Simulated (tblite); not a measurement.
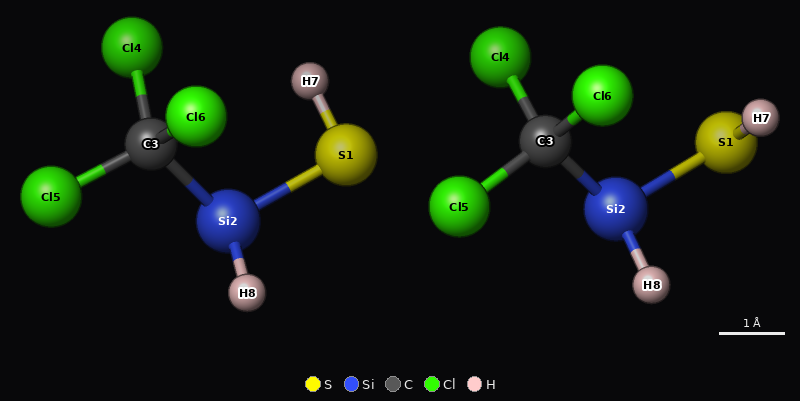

Two geometries of CH$_{2}$Cl$_{3}$SSi (multiplicity 2), drawn at one scale. One is the start of a relaxation, the other its converged end. Style: ball-and-stick. Shown at a tilt.

Computed with GFN2-xTB geometry optimisation, gas phase in tblite. 

> Which geometry has the lower energy?

The left one is the relaxed one. The atom that moves furthest after the best rigid fit is H7 (1.41 Å). Largest moves by element: H 1.41 Å, S 0.63 Å, Cl 0.54 Å, Si 0.29 Å, C 0.11 Å. Near-neighbour distances that change, for instance: Si2–C3 1.822 → 1.947 Å, Si2–H8 1.503 → 1.453 Å, S1–Si2 2.166 → 2.143 Å, C3–Cl5 1.795 → 1.775 Å. Bond angles that change, for instance: C3–Si2–H8 113.3° → 107.2°, S1–Si2–C3 114.3° → 109.1°, S1–Si2–H8 105.9° → 108.3°. Groups turn about S1–Si2 by about 100°. After 81 geometry steps the energy has fallen by 0.269 eV.

The GFN2-xTB geometry optimisation behind this (8 atoms in its input) took 0.54 s of wall time on one thread of Arm Neoverse V2, with a peak memory of 0.18 GiB. The host was shared with other jobs.
